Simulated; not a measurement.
# Random alloy of the zinc-blende GaP-InP line, x = 0.5 (64 atoms) under strain, part 2 of 3

Aim: relax random alloy of the zinc-blende GaP-InP line, x = 0.5 (64 atoms), then change its volume and shape to read moduli from the stress.

Kohn-Sham DFT, LDA, PAW (set soft_2), plane waves.

The cell: 16 In, 32 P and 16 Ga. Only the Γ point is sampled.

So far. Step 2 (Single point at the start): The r.m.s. force at the start is 0.56 eV/Å. Step 3 (Cell and atoms relaxed): The relaxation converged after 4 steps, with a largest force component of 0.011 eV/Å.

**4. Single point at the relaxed geometry**

One more single point at the end of the walk gives the fuller output and checks the residual forces.

The input, input.yaml:

```yaml
crystal:
  lattice:
    - [11.23158, 0.00069, -0.00047]
    - [0.00069, 11.23297, -0.00108]
    - [-0.00047, -0.00108, 11.22173]
  atoms:
    - { symbol: In, position: [0.0065, 0.0046, 0.0027] }
    - { symbol: P, position: [0.13105, 0.13453, 0.13597] }
    - { symbol: Ga, position: [0.0031, 0.25438, 0.25361] }
    - { symbol: P, position: [0.11919, 0.36657, 0.38478] }
    - { symbol: Ga, position: [0.24889, 0.00297, 0.2531] }
    - { symbol: P, position: [0.36433, 0.1216, 0.38375] }
    [... 52 atom lines left out ...]
    - { symbol: In, position: [0.49498, 0.7522, 0.74734] }
    - { symbol: P, position: [0.61617, 0.8817, 0.88379] }
    - { symbol: Ga, position: [0.75813, 0.49517, 0.74771] }
    - { symbol: P, position: [0.87765, 0.60947, 0.87503] }
    - { symbol: In, position: [0.75269, 0.74578, 0.49779] }
    - { symbol: P, position: [0.87726, 0.87554, 0.62474] }
kpoints:
  mp_grid: { grid: [1, 1, 1] }
hamiltonian:
  xc: lda
scf:
  occupations: { method: fermi_dirac, width: 0.05 }
output:
  forces: true
  stress: true
  populations: true
  dos:
    method: { smearing: { sigma: 0.08 } }
    de: 0.1
    projected: { site_lists: { Ga: [Ga], In: [In], P: [P] } }
  eigenvalues: true
  write_density: true
  write_potential: true
  volumetric_format: npy
```

Launch:

```bash
$ dft run input.yaml --threads 4 --pin off --max-ram 8192MiB --backend cpu --events-out ev --progress --plain --runs-dir out
```

Numbers of over 12 decimals in the logs are rounded to 6 here.

Output:

```text
[...]
Crystal: 64 atoms, lattice volume = 1415.778 Å³
Basis set: ecut = 420 eV, 27625 PW (Γ)
Bands: 352, of which v1, the nominal top of the filled ones, is band 288 counted from 1 (287 counted from 0)
Symmetry: 1 space group operations
[...]
k-points: 1
[...]
SCF iter   1: F=—  HF=-169871.210384 eV  |F-HF|=—  |Δ(HF+E_count)|=         —  Δρ=5.96e-3  dr2=3.58e-1  ethr=1.77e-3  ⟨swp⟩=8.0  Hψ=1564  notcnv=0  defer=11
[...]
SCF iter   9: F=-169871.022571 eV  HF=-169871.022571 eV  |F-HF|=9.02e-9  |Δ(HF+E_count)|=   4.21e-8  Δρ=8.22e-7  dr2=9.73e-9  ethr=1.74e-11  ⟨swp⟩=22.0  Hψ=3202  notcnv=0
SCF 1 converged in 9 iterations: F = -169871.022571 eV  dr2 = 9.73e-9
[...]
SCF converged after 9 iterations
Free energy (F): -169871.022571 eV
[...]
Internal energy: -169871.022335 eV  (E = F + TS)
E sigma→0 (E₀):  -169871.022453 eV
Entropy (-TS):   -0.000236 eV (-0.004 meV/atom)
Fermi energy:    7.691862 eV
[...]
--- Forces (eV/Å), atoms counted from 1 ---
  atom   1  In     0.00446067    -0.00044677     0.00332649
  atom   2  P     -0.00352899     0.00028508    -0.00118872
  atom   3  Ga     0.00307186     0.01163090     0.00567202
  atom   4  P     -0.00021672     0.00263576    -0.00255156
  atom   5  Ga     0.00797038    -0.00200111     0.00018081
  atom   6  P      0.00184327    -0.00050342     0.00118252
  atom   7  Ga    -0.00524547    -0.00305327     0.00747577
  atom   8  P     -0.00115060    -0.00167355    -0.00185774
  atom   9  In    -0.00345669     0.00451890     0.00628077
  atom  10  P      0.00605989    -0.00404205    -0.00556201
  atom  11  Ga     0.00813133    -0.00218248     0.00735673
  atom  12  P     -0.00163512     0.00126508    -0.00494012
  atom  13  Ga    -0.00549773     0.00126697     0.00067928
  atom  14  P      0.00174581    -0.00401283    -0.00077252
[...]
atom  63  In    -0.00960146    -0.00052205    -0.00667924
  atom  64  P      0.00354435    -0.00260319     0.00135126
  max |Σ_I F_I| component: 1.82e-5 eV/Å
--- Stress (GPa, compression-positive) ---
       -0.027119       0.014418       0.002857
        0.014418      -0.024898       0.004802
        0.002857       0.004802      -0.026153
  P = ⅓ Tr σ = -0.0261 GPa (-0.261 kbar)
--- Band table (eV) ---
[...]
--- Löwdin populations: 64 sites ---
  site symbol       q [e]
     0     In     12.7295
     1      P      5.0454
     2     Ga     12.9824
[...]
63      P      5.2260
  spilling = 0.002525 (of n_electrons = 576.000000)
```

It took 41 s on 4 threads of Arm Neoverse N1, shared host; peak memory 1.6 GiB; 2.6 min of CPU time.

Numbers from this run:

| Property | Result |
| --- | --- |
| free energy | -169871.0226 eV |
| free energy per atom | -2654.2347 eV/atom |
| SCF cycles | 9 |
| pressure | -0.02606 GPa |
| r.m.s. force component | 0.00387 eV/Å |
| longest force | 0.0133 eV/Å |
| Fermi energy | 7.692 eV |
| gap (highest filled to lowest empty level) | 0.9564 eV |
| spilling of the projection | 0.002525 |

Löwdin charges by element (they lack the spilled electrons, 0.023 e an atom on average):

| element | coordination | atoms | mean charge (e) | spread | least | most |
| --- | --- | --- | --- | --- | --- | --- |
| Ga | all | 16 | 0.028 | 0.0064 | 0.0176 | 0.0374 |
| In | all | 16 | 0.266 | 0.0047 | 0.257 | 0.274 |
| P | all | 32 | -0.102 | 0.0623 | -0.226 | 0.0159 |

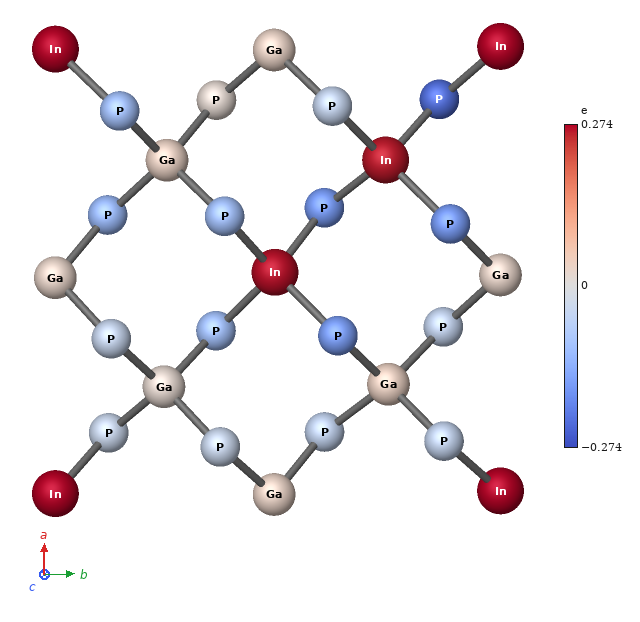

Atoms coloured by Löwdin charge. Drawn is a slice 5 Å thick, seen along the normal of the ab plane.

Charge against the make-up of the first shell:

| Ga neighbours of P | atoms | mean charge (e) |
| --- | --- | --- |
| 0 | 1 | -0.226 |
| 1 | 12 | -0.163 |
| 2 | 7 | -0.099 |
| 3 | 10 | -0.041 |
| 4 | 2 | 0.015 |

States in the cell by windows of 1 eV, zero at the Fermi level; the larger projections on atomic orbitals stand beside the total:

| from (eV) | to (eV) | total | P p | In p | Ga p | P s | In d | Ga d |
| --- | --- | --- | --- | --- | --- | --- | --- | --- |
| -16 | -15 | 160.4 | 0.6 | 0.1 | 0.1 | 1.1 | 1.8 | 156.6 |
| -15 | -14 | 159.6 | 1.1 | 0.2 | 0.1 | 1.3 | 155.0 | 1.7 |
| -14 | -13 | 0.0 | 0.0 | 0.0 | 0.0 | 0.0 | 0.0 | 0.0 |
| -13 | -12 | 2.0 | 0.0 | 0.0 | 0.0 | 1.0 | 0.0 | 0.0 |
| -12 | -11 | 16.4 | 0.8 | 1.8 | 2.1 | 7.4 | 0.3 | 0.2 |
| -11 | -10 | 27.8 | 1.0 | 3.0 | 3.5 | 14.2 | 0.8 | 0.4 |
| -10 | -9 | 17.8 | 0.0 | 2.5 | 2.8 | 11.4 | 0.7 | 0.3 |
| -9 | -8 | 0.0 | 0.0 | 0.0 | 0.0 | 0.0 | 0.0 | 0.0 |
| -8 | -7 | 10.4 | 4.6 | 0.3 | 0.3 | 0.2 | 0.0 | 0.0 |
| -7 | -6 | 17.5 | 8.0 | 0.7 | 0.8 | 0.5 | 0.0 | 0.0 |
| -6 | -5 | 22.1 | 9.6 | 1.0 | 1.5 | 2.7 | 0.1 | 0.1 |
| -5 | -4 | 16.5 | 8.6 | 0.7 | 2.3 | 2.0 | 0.1 | 0.1 |
| -4 | -3 | 54.4 | 32.8 | 8.9 | 9.0 | 0.9 | 0.2 | 0.1 |
| -3 | -2 | 22.0 | 15.6 | 2.5 | 3.6 | 0.0 | 0.1 | 0.1 |
| -2 | -1 | 43.0 | 32.5 | 5.7 | 4.1 | 0.0 | 0.3 | 0.2 |
| -1 | 0 | 6.0 | 5.3 | 0.4 | 0.2 | 0.0 | 0.1 | 0.0 |
| 0 | 1 | 12.9 | 0.7 | 1.8 | 2.2 | 3.9 | 0.0 | 0.0 |
| 1 | 2 | 21.1 | 4.2 | 4.0 | 3.2 | 1.9 | 0.0 | 0.0 |
| 2 | 3 | 34.2 | 8.0 | 5.3 | 5.0 | 4.7 | 0.0 | 0.0 |
| 3 | 4 | 25.7 | 8.2 | 6.2 | 4.7 | 0.4 | 0.0 | 0.0 |

The curve was stored every 0.10 eV, coarse against its broadening of 0.08 eV, so these counts are rough.

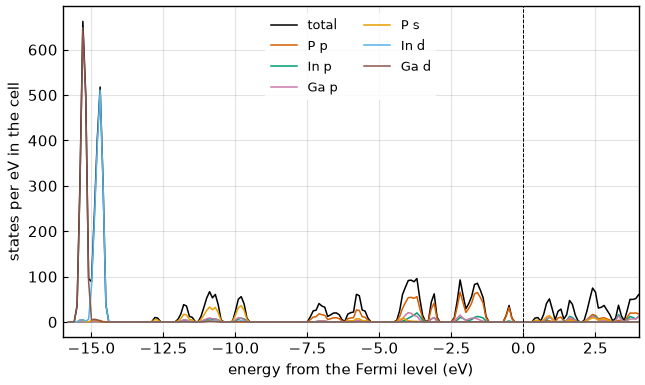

Total and projected density of states, with the broadening of the input.

The levels nearest the highest filled one (over half full), pooled over k-points and spins:

| level less the highest filled one (eV) | occupation |
| --- | --- |
| -0.932 | 2 |
| -0.905 | 2 |
| -0.873 | 2 |
| -0.022 | 2 |
| -0.01 | 2 |
| 0 | 2 |
| 0.956 | 0 |
| 1.26 | 0 |
| 1.28 | 0 |
| 1.33 | 0 |
| 1.40 | 0 |
| 1.41 | 0 |

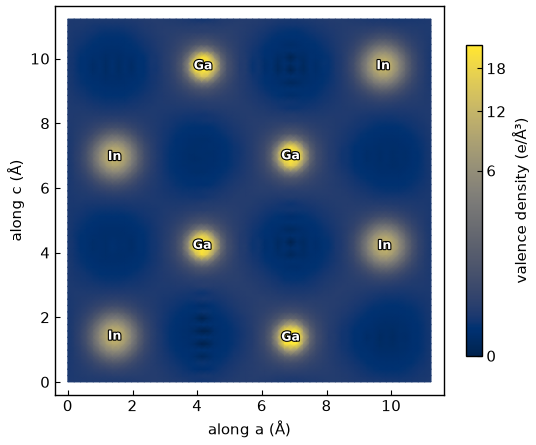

Valence density in the ac plane at fractional y = 0.003, with atoms of In and Ga within 0.2 Å of it. It is the smooth field of the valence electrons, not physical close to the nuclei. The map starts off the cell's origin, so that atoms lie inside it. The colour scale is stretched toward low values.

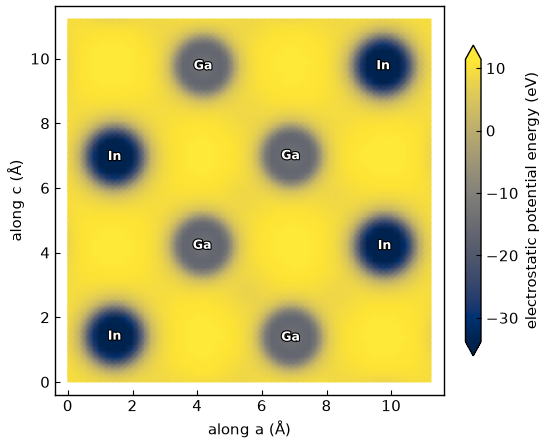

Electrostatic potential energy in the ac plane at fractional y = 0.003, with atoms of In and Ga within 0.2 Å of it. With pseudopotentials it is smooth inside the atoms' cores, unlike the true potential. The map starts off the cell's origin, so that atoms lie inside it.

Between filled and empty levels lie 0.956 eV at Γ alone; the mesh holds the band edges only if they fold onto it, so the gap at this level can be narrower or closed, while local or semilocal functionals tend to narrow gaps against experiment. Mean Löwdin charges: Ga +0.03, In +0.27, P -0.10 e. Charges this small depend on the projection, at times even in sign. The charge on P changes by +0.060 e for each Ga neighbour that takes the place of another kind, on average. The largest share in the top eV of filled states is P p (81 % of the projected weight), and in the lowest eV of empty states P s (24 % of the projected weight).

**5. Volume -3 %**

The relaxed cell is scaled evenly and the atoms are relaxed again; the stress at the end gives one point of P(V).

input.yaml, the sections that differ from step 4:

```yaml
crystal:
  lattice:
    - [11.11812, 0.00068, -0.00047]
    - [0.00068, 11.1195, -0.00107]
    - [-0.00047, -0.00107, 11.10837]
  atoms:
    [... the 64 atom lines of step 4 ...]
output:
  forces: true
  eigenvalues: true
  stress: true
relax:
  f_tol: 0.05
  max_steps: 70
# kpoints, hamiltonian, scf: as in step 4
```

Output:

```text
Warning: output.stress: scf.convergence.dr2_threshold = 1e-7 eV (the SCF's general default) is looser than the 6.4e-9 eV advised for a printed stress (1e-10 eV for each atom of the cell: 64). What an SCF threshold leaves in a stress goes as its square root, and in the free energy as the threshold itself, and one threshold admits the most on a small cell: [...]
[...]
Crystal: 64 atoms, lattice volume = 1373.305 Å³
Basis set: ecut = 420 eV, 26919 PW (Γ)
Bands: 352, of which v1, the nominal top of the filled ones, is band 288 counted from 1 (287 counted from 0)
Symmetry: 1 space group operations
[...]
k-points: 1
[...]
SCF iter   1: F=—  HF=-169870.851881 eV  |F-HF|=—  |Δ(HF+E_count)|=         —  Δρ=6.12e-3  dr2=3.43e-1  ethr=1.77e-3  ⟨swp⟩=8.0  Hψ=1642  notcnv=0  defer=16
[...]
SCF iter   5: F=—  HF=-169870.690380 eV  |F-HF|=—  |Δ(HF+E_count)|=   3.74e-4  Δρ=6.69e-5  dr2=8.11e-5  ethr=1.12e-7  ⟨swp⟩=2.0  Hψ=593  notcnv=0  defer=47
SCF iter   6: F=-169870.690387 eV  HF=-169870.690386 eV  |F-HF|=1.35e-6  |Δ(HF+E_count)|=   5.82e-6  Δρ=2.07e-5  dr2=8.86e-6  ethr=1.09e-8  ⟨swp⟩=18.0  Hψ=1953  notcnv=0
SCF 1 converged in 6 iterations: F = -169870.690387 eV  dr2 = 8.86e-6
[...]
relax step   1: F+E_penalty+E_count = -169870.69038713 eV  Δ(F+E_penalty+E_count) = +0.000e0 eV  max|allowed force component| = 5.359e-2 eV/Å  Δτ_max = 0.0000 Å  (6 SCF iters, dr2 threshold 6.25e-5 eV, accepted)
[...]
SCF iter   1: F=—  HF=-169870.694374 eV  |F-HF|=—  |Δ(HF+E_count)|=         —  Δρ=3.06e-4  dr2=8.09e-4  ethr=1.34e-7  ⟨swp⟩=3.0  Hψ=1097  notcnv=0  defer=47
[...]
SCF iter   5: F=—  HF=-169870.693255 eV  |F-HF|=—  |Δ(HF+E_count)|=   6.16e-7  Δρ=4.40e-6  dr2=3.20e-7  ethr=3.14e-10  ⟨swp⟩=3.0  Hψ=628  notcnv=0  defer=47
SCF iter   6: F=-169870.693255 eV  HF=-169870.693255 eV  |F-HF|=6.55e-9  |Δ(HF+E_count)|=   5.62e-8  Δρ=1.34e-6  dr2=3.35e-8  ethr=1.74e-11  ⟨swp⟩=13.0  Hψ=1627  notcnv=0
SCF 2 converged in 6 iterations: F = -169870.693255 eV  dr2 = 3.35e-8
relax step   2: F+E_penalty+E_count = -169870.69325472 eV  Δ(F+E_penalty+E_count) = -2.868e-3 eV  max|allowed force component| = 1.559e-2 eV/Å  Δτ_max = 0.0069 Å  (6 SCF iters, accepted)
SCF converged after 6 iterations
Free energy (F): -169870.693255 eV
[...]
Internal energy: -169870.693198 eV  (E = F + TS)
E sigma→0 (E₀):  -169870.693226 eV
Entropy (-TS):   -0.000057 eV (-0.001 meV/atom)
Fermi energy:    8.175848 eV
[...]
Σ components = -169870.693255   (vs F -169870.693255, Δ=0.00e0)
--- Forces (eV/Å), atoms counted from 1 ---
  atom   1  In    -0.00336415    -0.00315482    -0.00387643
  atom   2  P     -0.00330370     0.00409361     0.00342763
  atom   3  Ga     0.00096110     0.00270518    -0.00674689
  atom   4  P      0.00030664    -0.00467259     0.00318595
[...]
atom  64  P     -0.00139446    -0.00097583    -0.00031029
  max |Σ_I F_I| component: 1.04e-4 eV/Å
--- Stress (GPa, compression-positive) ---
        2.596269       0.016757       0.001298
        0.016757       2.599573       0.009489
        0.001298       0.009489       2.596689
  P = ⅓ Tr σ = 2.5975 GPa (25.975 kbar)
--- Band table (eV) ---
[...]
--- Relaxed structure (2 steps of the walk, 2 accepted, 0 SCFs on fresh bases) ---
  F+E_penalty+E_count = -169870.69325472 eV   max|allowed force component| = 1.559e-2 eV/Å
  atoms:
    - { symbol: In, position: [0.00646706, 0.00468638, 0.0029784] }
    - { symbol: P, position: [0.131128, 0.134696, 0.136306] }
    - { symbol: Ga, position: [0.00321539, 0.254519, 0.253665] }
    - { symbol: P, position: [0.119277, 0.366559, 0.384932] }
[...]
- { symbol: P, position: [0.877174, 0.875481, 0.624790] }
```

The job ended after 56 s (4 threads; peak memory 1.6 GiB).

The program notes that the SCF threshold is loose for the stress.

The relaxation converged after 2 steps, 0.00287 eV below its start, with a largest force component of 0.016 eV/Å.

Volume -3 %: the energy stands 0.329 eV above that of the reference, at a pressure of 2.60 GPa.

**6. Volume +3 %**

The relaxed cell is scaled to another volume.

Input and log are left out; they have the form of those shown for this kind of step.

The job ended after 56 s (4 threads of Arm Neoverse N1, shared host; peak memory 1.7 GiB; 3.5 min of CPU time).

The relaxation converged after 2 steps, 0.00266 eV below its start, with a largest force component of 0.013 eV/Å.

Volume +3 %: the energy stands 0.310 eV above that of the reference, at a pressure of -2.25 GPa.

**7. Volume -6 %**

The relaxed cell is scaled to another volume.

Input and log are left out; they have the form of those shown for this kind of step.

Run time: 56 s. Hardware: 4 threads of Arm Neoverse N1, shared host; peak memory 1.5 GiB.

The relaxation converged after 2 steps, 0.0120 eV below its start, with a largest force component of 0.035 eV/Å.

Volume -6 %: the energy stands 1.42 eV above that of the reference, at a pressure of 5.70 GPa.

**8. Volume +6 %**

The relaxed cell is scaled to another volume.

Input and log are left out; they have the form of those shown for this kind of step.

Run time: 58 s. Hardware: 4 threads of Arm Neoverse N1, shared host; peak memory 1.7 GiB; 3.7 min of CPU time.

The relaxation converged after 2 steps, 0.00890 eV below its start, with a largest force component of 0.025 eV/Å.

Volume +6 %: the energy stands 1.16 eV above that of the reference, at a pressure of -4.13 GPa.

**9. Volume -10 %**

The relaxed cell is scaled to another volume.

Input and log are left out; they have the form of those shown for this kind of step.

The job ended after 80 s (4 threads of Arm Neoverse N1, shared host; peak memory 1.5 GiB; 5.1 min of CPU time).

The relaxation converged after 3 steps, 0.0396 eV below its start, with a largest force component of 0.013 eV/Å.

Volume -10 %: the energy stands 4.28 eV above that of the reference, at a pressure of 10.7 GPa.

**10. Stretched by 1 % along x**

The relaxed cell is strained along x alone, which gives the stiffness along x and its coupling to y and z.

input.yaml, the sections that differ from step 5:

```yaml
crystal:
  lattice:
    - [11.3439, 0.00069, -0.00047]
    - [0.0007, 11.23297, -0.00108]
    - [-0.00047, -0.00108, 11.22173]
  atoms:
    [... the 64 atom lines of step 4 ...]
# kpoints, hamiltonian, scf, output, relax: as in step 5
```

Output:

```text
[...]
Crystal: 64 atoms, lattice volume = 1429.937 Å³
Basis set: ecut = 420 eV, 27959 PW (Γ)
Bands: 352, of which v1, the nominal top of the filled ones, is band 288 counted from 1 (287 counted from 0)
Symmetry: 1 space group operations
[...]
k-points: 1
[...]
SCF iter   1: F=—  HF=-169871.155966 eV  |F-HF|=—  |Δ(HF+E_count)|=         —  Δρ=5.94e-3  dr2=3.63e-1  ethr=1.77e-3  ⟨swp⟩=8.0  Hψ=1561  notcnv=0  defer=12
[...]
SCF iter   6: F=-169870.968469 eV  HF=-169870.968468 eV  |F-HF|=1.21e-6  |Δ(HF+E_count)|=   1.03e-5  Δρ=2.20e-5  dr2=9.46e-6  ethr=1.09e-8  ⟨swp⟩=17.0  Hψ=1986  notcnv=0
SCF 1 converged in 6 iterations: F = -169870.968469 eV  dr2 = 9.46e-6
[...]
relax step   1: F+E_penalty+E_count = -169870.96846884 eV  Δ(F+E_penalty+E_count) = +0.000e0 eV  max|allowed force component| = 2.215e-2 eV/Å  Δτ_max = 0.0000 Å  (6 SCF iters, dr2 threshold 6.25e-5 eV, accepted)
[...]
SCF iter   4: F=-169870.968470 eV  HF=-169870.968470 eV  |F-HF|=5.03e-8  |Δ(HF+E_count)|=   2.30e-8  Δρ=1.61e-6  dr2=3.73e-8  ethr=1.74e-11  ⟨swp⟩=6.0  Hψ=1402  notcnv=0
SCF 2 converged in 4 iterations: F = -169870.968470 eV  dr2 = 3.73e-8
relax step   2: F+E_penalty+E_count = -169870.96846979 eV  Δ(F+E_penalty+E_count) = -9.531e-7 eV  max|allowed force component| = 2.217e-2 eV/Å  Δτ_max = 0.0000 Å  (4 SCF iters, accepted)
SCF converged after 4 iterations
Free energy (F): -169870.968470 eV
[...]
Internal energy: -169870.968050 eV  (E = F + TS)
E sigma→0 (E₀):  -169870.968260 eV
Entropy (-TS):   -0.000419 eV (-0.007 meV/atom)
Fermi energy:    7.536230 eV
[...]
--- Forces (eV/Å), atoms counted from 1 ---
  atom   1  In     0.00641081     0.00046538    -0.00389091
  atom   2  P     -0.00699223    -0.00693568    -0.00934463
  atom   3  Ga     0.00158779     0.01422869     0.01804557
  atom   4  P     -0.00913138     0.00585564    -0.00819768
  atom   5  Ga     0.01113103    -0.00216585    -0.00204954
  atom   6  P      0.01545059     0.00503914    -0.00050878
  atom   7  Ga     0.00226952    -0.00010076     0.01902667
  atom   8  P      0.00425524     0.00392222     0.00164649
  atom   9  In    -0.01225780     0.00437617     0.01362050
  atom  10  P      0.00673965    -0.00698711    -0.01458754
  atom  11  Ga     0.00620087    -0.00939711     0.01176644
  atom  12  P     -0.00887655     0.00349341    -0.00847148
  atom  13  Ga    -0.01205195    -0.00020265     0.00728990
  atom  14  P      0.00715602    -0.00278748    -0.00723331
[...]
atom  63  In    -0.00651979     0.00704492     0.00282579
  atom  64  P      0.00300395    -0.00333798    -0.00055205
  max |Σ_I F_I| component: 1.73e-5 eV/Å
--- Stress (GPa, compression-positive) ---
       -1.214674       0.014148       0.004057
        0.014148      -0.619876       0.004903
        0.004057       0.004903      -0.620847
  P = ⅓ Tr σ = -0.8185 GPa (-8.185 kbar)
--- Band table (eV) ---
[...]
--- Relaxed structure (2 steps of the walk, 2 accepted, 0 SCFs on fresh bases) ---
  F+E_penalty+E_count = -169870.96846979 eV   max|allowed force component| = 2.217e-2 eV/Å
  atoms:
    - { symbol: In, position: [0.0065, 0.0046, 0.0027] }
    - { symbol: P, position: [0.13105, 0.134530, 0.13597] }
    - { symbol: Ga, position: [0.0031, 0.254380, 0.25361] }
    - { symbol: P, position: [0.119190, 0.366570, 0.38478] }
[...]
- { symbol: P, position: [0.877260, 0.875540, 0.62474] }
```

It took 49 s on 4 threads; peak memory 1.6 GiB.

The relaxation converged after 2 steps, 1.0e-6 eV below its start, with a largest force component of 0.022 eV/Å.

Stretched by 1 % along x: the energy stands 0.0541 eV above that of the reference, at a pressure of -0.818 GPa.

(Part 2 of 3 ends here.)

[Logs are printed without paths, hosts, clocks, repeated set-up lines and the standing remarks that a program may print on its own settings, such as how far it seeks lower states.]

[Hosts, paths, dates, database ids (printed as entryN), source tags and the programs' standing remarks are cut or masked in the printed files.]
